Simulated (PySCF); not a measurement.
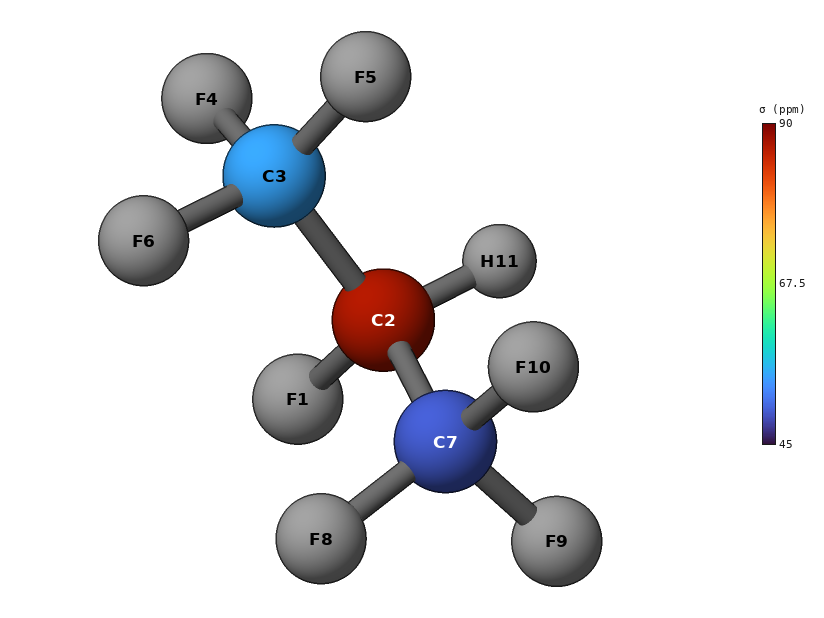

Atoms are coloured by their isotropic NMR shieldings (C only, the others grey). Geometry: a frame of a GFN2-xTB molecular-dynamics simulation, not a minimum. Properties computed with GIAO PBE0/pcSseg-1 NMR shielding, non-relativistic, gas phase (PySCF 2.14.0).

Give the isotropic NMR shieldings of the C atoms atom by atom.

```json
{"atom": "C2", "σ (ppm)": "86.7"}
{"atom": "C3", "σ (ppm)": "54.8"}
{"atom": "C7", "σ (ppm)": "49.9"}
```

Timing: the PBE0/pcSseg-1 NMR shielding run behind this (11 atoms in its input) needed 57 s (wall time) on one thread (processor not recorded).
